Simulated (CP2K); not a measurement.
# C2H5BClSi− (SMILES BC(=C)[SiH-]Cl) at GFN2-xTB

Aim: the energy difference between two shapes of C2H5BClSi− at GFN2-xTB, from 2 runs. 

The results are computed with CP2K 2026.2.

3 further runs of the same task are left out: 1 that didn't finish, 2 set aside as unsound or not needed.

### Step 1. Starting point

The species is C2H5BClSi− (10 atoms), meant as a singlet with charge -1. As SMILES, `BC(=C)[SiH-]Cl`. The coordinates come from a GFN2-xTB relaxation. This is one conformer, not always the lowest.

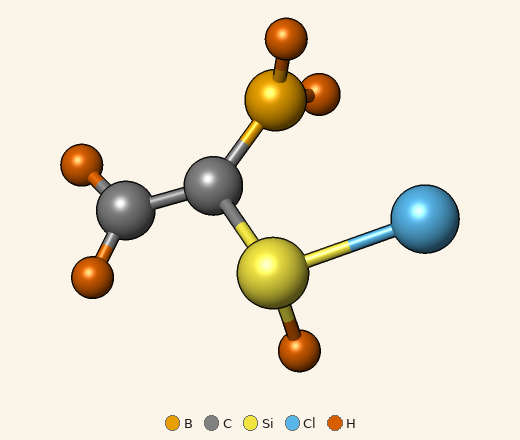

Viewed from a chosen angle; boron amber, carbon grey, silicon yellow, chlorine blue, hydrogen orange.

### Step 2. Energy and gradient at GFN2-xTB

File mol.inp:

```
&GLOBAL
    PROJECT_NAME mol
    RUN_TYPE ENERGY_FORCE
    PRINT_LEVEL MEDIUM
&END GLOBAL
&FORCE_EVAL
    METHOD QUICKSTEP
    &DFT
        CHARGE -1
        &QS
            METHOD XTB
            EPS_DEFAULT 1.0E-10
            &XTB
                GFN_TYPE TBLITE
                &TBLITE
                    METHOD GFN2
                &END TBLITE
                CHECK_ATOMIC_CHARGES F
            &END XTB
        &END QS
        &POISSON
            PERIODIC NONE
            POISSON_SOLVER ANALYTIC
        &END POISSON
        &SCF
            SCF_GUESS ATOMIC
            EPS_SCF 1.0E-06
            MAX_SCF 150
            ADDED_MOS 8
            &DIAGONALIZATION
                ALGORITHM STANDARD
            &END DIAGONALIZATION
            &MIXING
                METHOD DIRECT_P_MIXING
                ALPHA 0.4
            &END MIXING
            &SMEAR ON
                METHOD FERMI_DIRAC
                ELECTRONIC_TEMPERATURE [K] 300
            &END SMEAR
        &END SCF
        &PRINT
            &MOMENTS
                PERIODIC F
                REFERENCE COM
                MAX_MOMENT 1
            &END MOMENTS
            &MO ON
                ENERGIES T
                OCCUPATION_NUMBERS T
                NDIGITS 6
                &EACH
                    QS_SCF 0
                &END EACH
                ADD_LAST NUMERIC
            &END MO
            &HIRSHFELD OFF
            &END HIRSHFELD
        &END PRINT
    &END DFT
    &SUBSYS
        &CELL
            ABC 16 16.2 15.4
            PERIODIC NONE
        &END CELL
        &COORD
            B     -1.397780     0.081950    -0.186920
            C     -0.002400    -0.179510     0.324990
            C      0.506990    -1.109030     1.127020
            Si     1.250660     1.159110    -0.269870
            Cl     0.093760     2.310270    -1.830540
            H     -2.053400     0.957010     0.261170
            H     -1.839570    -0.538590    -1.092320
            H     -0.101350    -1.876580     1.598300
            H      1.564930    -1.158010     1.364870
            H      1.978170     0.353370    -1.296700
        &END COORD
        &TOPOLOGY
            &CENTER_COORDINATES
            &END CENTER_COORDINATES
        &END TOPOLOGY
    &END SUBSYS
    &PRINT
        &FORCES ON
        &END FORCES
    &END PRINT
&END FORCE_EVAL
```

Command:

```bash
OMP_NUM_THREADS=1 cp2k.psmp -i mol.inp -o mol.out
```

Standard output, shortened:

```text
CP2K| version string:                                       CP2K version 2026.2
[...]
 GLOBAL| Method name                                                        CP2K
[...]
 GLOBAL| Run type                                                   ENERGY_FORCE
[...]
                             - Atoms:                                         10
[...]
                             - Spherical basis functions:                     35
[...]
 Number of electrons:                                                         28
[...]
  *** SCF run converged in    21 steps ***
[...]
  Fermi energy:                                                -0.09720844357835
[...]
 TB_DIPOLE| Moment [Debye]          2.05916586      -0.17074182       2.56714007
 TB_DIPOLE| Derivative [a.u.]       0.00000000       0.00000000       0.00000000
[...]
 ENERGY| Total FORCE_EVAL ( QS ) energy [hartree]            -14.498899573338965
 FORCES| Atomic forces [hartree/bohr]
 FORCES|   Atom     x               y               z               |f|
 FORCES|      1  3.50904274E-06 -3.81268649E-05 -1.10584992E-04   1.17025688E-04
 FORCES|      2  8.00015943E-05  4.60285193E-05 -1.06431387E-04   1.40877677E-04
 FORCES|      3  6.83370411E-05  1.54750647E-05  1.00487702E-04   1.22503906E-04
 FORCES|      4 -7.15311037E-05  6.04028000E-06  8.27465409E-05   1.09545305E-04
 FORCES|      5 -2.14382072E-07  1.80390692E-05  4.62042941E-05   4.96013183E-05
 FORCES|      6 -5.01626213E-06 -6.63273252E-06  1.11257026E-05   1.38901866E-05
 FORCES|      7  2.67682823E-05  2.22867502E-05  6.41674714E-05   7.30116741E-05
 FORCES|      8 -1.74284939E-05 -3.68360500E-06  2.05147512E-05   2.71694012E-05
 FORCES|      9 -7.94147494E-05 -1.13639615E-05 -1.26521785E-05   8.12152674E-05
 FORCES|     10 -5.01096928E-06 -4.80625196E-05 -9.55779047E-05   1.07099260E-04
 FORCES| Sum     1.06251813E-16  1.64934255E-17  1.26174028E-16
 FORCES| Total atomic force                                       1.65775047E-16
[...]
```

Wall time 0.99 s (1 thread of Intel Xeon 6975P-C (Granite Rapids), shared host); peak memory 0.19 GiB.

### Step 3. The distorted shape, same level

File run.inp:

```
&GLOBAL
 PROJECT_NAME run
 RUN_TYPE ENERGY_FORCE
 PRINT_LEVEL MEDIUM
&END GLOBAL
&FORCE_EVAL
 METHOD QUICKSTEP
 &DFT
  CHARGE -1
  &QS
   METHOD XTB
   EPS_DEFAULT 1.0E-10
   &XTB
    GFN_TYPE TBLITE
    &TBLITE
     METHOD GFN2
    &END TBLITE
    CHECK_ATOMIC_CHARGES F
   &END XTB
  &END QS
  &POISSON
   PERIODIC NONE
   POISSON_SOLVER ANALYTIC
  &END POISSON
  &SCF
   SCF_GUESS ATOMIC
   EPS_SCF 1.0E-06
   MAX_SCF 150
   ADDED_MOS 8
   &DIAGONALIZATION
    ALGORITHM STANDARD
   &END DIAGONALIZATION
   &MIXING
    METHOD DIRECT_P_MIXING
    ALPHA 0.4
   &END MIXING
   &SMEAR ON
    METHOD FERMI_DIRAC
    ELECTRONIC_TEMPERATURE [K] 300
   &END SMEAR
  &END SCF
  &PRINT
   &MOMENTS
    PERIODIC F
    REFERENCE COM
    MAX_MOMENT 1
   &END MOMENTS
   &MO ON
    ENERGIES T
    OCCUPATION_NUMBERS T
    NDIGITS 6
    &EACH
     QS_SCF 0
    &END EACH
    ADD_LAST NUMERIC
   &END MO
   &HIRSHFELD OFF
   &END HIRSHFELD
  &END PRINT
 &END DFT
 &SUBSYS
  &CELL
   ABC 16 16.2 15.5
   PERIODIC NONE
  &END CELL
  &COORD
   B     -1.377723     0.077855    -0.194091
   C     -0.035170    -0.209080     0.341374
   C      0.509304    -1.106246     1.135810
   Si     1.239390     1.164528    -0.239567
   Cl     0.097802     2.344725    -1.865832
   H     -2.046939     0.975507     0.278487
   H     -1.867873    -0.537573    -1.088767
   H     -0.088533    -1.881024     1.599910
   H      1.581192    -1.133107     1.378780
   H      1.961813     0.364240    -1.296033
  &END COORD
  &TOPOLOGY
   &CENTER_COORDINATES
   &END CENTER_COORDINATES
  &END TOPOLOGY
 &END SUBSYS
 &PRINT
  &FORCES ON
  &END FORCES
 &END PRINT
&END FORCE_EVAL
```

Command:

```bash
OMP_NUM_THREADS=1 cp2k.psmp -i run.inp -o run.out
```

Standard output, shortened:

```text
CP2K| version string:                                       CP2K version 2026.2
[...]
 GLOBAL| Method name                                                        CP2K
[...]
 GLOBAL| Run type                                                   ENERGY_FORCE
[...]
                             - Atoms:                                         10
[...]
                             - Spherical basis functions:                     35
[...]
 Number of electrons:                                                         28
[...]
  *** SCF run converged in    21 steps ***
[...]
  Fermi energy:                                                -0.09529574596829
[...]
 TB_DIPOLE| Moment [Debye]          2.33025824      -0.43593301       2.84526186
 TB_DIPOLE| Derivative [a.u.]       0.00000000       0.00000000       0.00000000
[...]
 ENERGY| Total FORCE_EVAL ( QS ) energy [hartree]            -14.496907124695340
 FORCES| Atomic forces [hartree/bohr]
 FORCES|   Atom     x               y               z               |f|
 FORCES|      1 -2.59491209E-02  8.49883159E-03 -1.50610090E-03   2.73469441E-02
 FORCES|      2  1.66940702E-02  1.12055189E-02 -5.08617382E-03   2.07394503E-02
 FORCES|      3  9.89674899E-03 -8.30839154E-03  7.97350511E-03   1.51839321E-02
 FORCES|      4 -2.93338888E-03 -2.03638926E-03 -5.13133406E-03   6.25157906E-03
 FORCES|      5  1.67691386E-03 -1.57811810E-03  2.93629140E-03   3.73152838E-03
 FORCES|      6  6.80930530E-03 -8.09410801E-03 -4.75958239E-03   1.15989158E-02
 FORCES|      7  3.13090433E-03  2.04688239E-03  1.44243674E-03   4.00910379E-03
 FORCES|      8  5.09072448E-04 -2.96761303E-03  2.81242930E-03   4.12015053E-03
 FORCES|      9 -7.95021501E-03  8.78263015E-05 -1.85049774E-03   8.16320857E-03
 FORCES|     10 -1.88429042E-03  1.14556073E-03  3.16902636E-03   3.86077555E-03
 FORCES| Sum    -9.36750677E-17 -4.98732999E-18  5.55111512E-17
 FORCES| Total atomic force                                       1.09001742E-16
[...]
```

Wall time 0.93 s (1 thread of Intel Xeon 6975P-C (Granite Rapids), shared host); peak memory 0.19 GiB.

### Step 4. Summary of results

At GFN2-xTB:

| quantity | value |
| --- | --- |
| first shape: total energy | -14.49890 Eh |
| first shape: HOMO energy | -3.61 eV |
| first shape: LUMO energy | -1.75 eV |
| first shape: HOMO–LUMO gap | 1.86 eV |
| first shape: largest force on an atom | 0.007 eV/Å |
| distorted shape: total energy | -14.49691 Eh |
| distorted shape: HOMO energy | -3.77 eV |
| distorted shape: LUMO energy | -1.70 eV |
| distorted shape: HOMO–LUMO gap | 2.07 eV |
| distorted shape: largest force on an atom | 1.406 eV/Å |
| energy change with the atoms displaced | 0.054 eV |

What this shows: With the atoms displaced the energy rises by 0.05 eV (1.3 kcal/mol).
